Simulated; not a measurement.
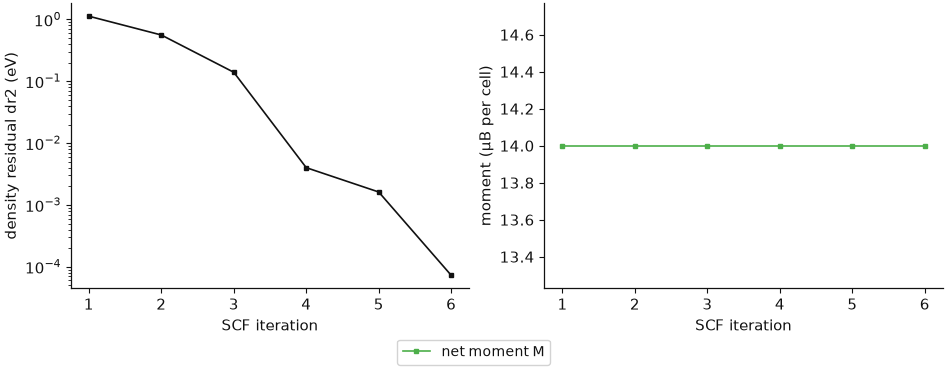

The plot shows the SCF iterations of a calculation: density residual dr2, magnetic moments. dr2 is the charge part; the magnetisation has a residual of its own.

GdN (4 atoms in the cell), run with an electronic-structure code.

```
crystal:
  lattice:
    - [3.463000599988, 0.0, 0.0]
    - [-1.731500299994, 2.99904649291, 0.0]
    - [0.0, 0.0, 6.0778120879]
  atoms:
    - { symbol: Gd, position: [0.0, 0.0, 0.0], spin: 7.0 }
    - { symbol: Gd, position: [0.0, 0.0, 0.5], spin: 7.0 }
    - { symbol: "N", position: [0.3333333333333, 0.6666666666667, 0.25] }
    - { symbol: "N", position: [0.6666666666667, 0.3333333333333, 0.75] }
  symmetry: { detect: false }
basis:
  ecutwfc: "36.7 Ry"
  ecutrho_ratio: 4
kpoints:
  mp_grid: { grid: [10, 10, 8] }
hamiltonian:
  xc: pbe
scf:
  occupations: { method: methfessel_paxton, width: 0.05 }
output:
  forces: true
  stress: true
magnetization:
  spin_polarized: true
```

Run as:
```bash
dft run input.yaml --threads 2 --pin off --max-ram 2662MiB --backend cpu --events-out ev --progress --plain --runs-dir out
```

Question: Did the calculation converge?

Answer: It did not finish: the time limit cut it off after 6 iterations. The residual is still falling at the last step (down to 7 × 10⁻⁵). From the first spectrum the program read the system as an insulator and chose the Resta preconditioner.

Question: What happens to the magnetisation?

Answer: The net moment stays at 14.0 μB per cell, though in an unconverged run this needn't be final.

Time and hardware: the run behind this (4 atoms in its input) was stopped at its time limit after 83 s of wall time on 2 threads of Arm Neoverse V2, with a peak memory of 1.6 GiB. The host was shared with other jobs. The program was a development build.
